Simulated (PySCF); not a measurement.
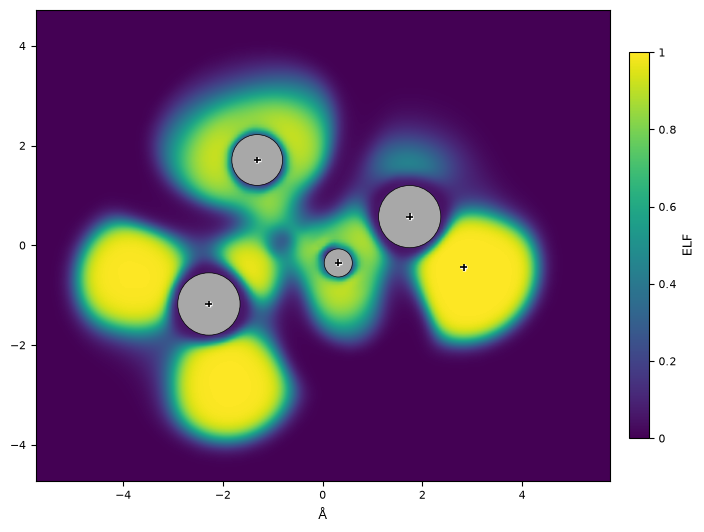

The ELF on a plane through atoms (crosses mark nuclei in the plane; grey discs cover the cores).

Method: PBE0/pcSseg-1, SCF density, gas phase, non-relativistic in PySCF 2.14.0.

Candidates:
A. CH₁₁NO₂Si₃ (SMILES [SiH3]NC(O[SiH3])O[SiH3])
B. B₂H₈O₃Si₂ (SMILES OB(O)OB([SiH3])[SiH3])
C. CH₆ClFOSi₂ (SMILES FC([SiH3])(Cl)O[SiH3])

**Which candidate gave the map?**

Candidate C: CH₆ClFOSi₂ on the plane of atoms O3, Si4 and H10, which holds Si, O, Cl and H. Si–O (1.71 Å): the ELF peaks at about 0.85 between the atoms: a shared but strongly polarised pair.

Cost: 3 timed runs behind this (PBE0/pcSseg-1 NMR shielding; inputs of 12 to 18 atoms) took 20 to 37 s of wall time each, on one thread of various AMD EPYC and Intel Xeon processors. The hosts were shared, so the times are rough.
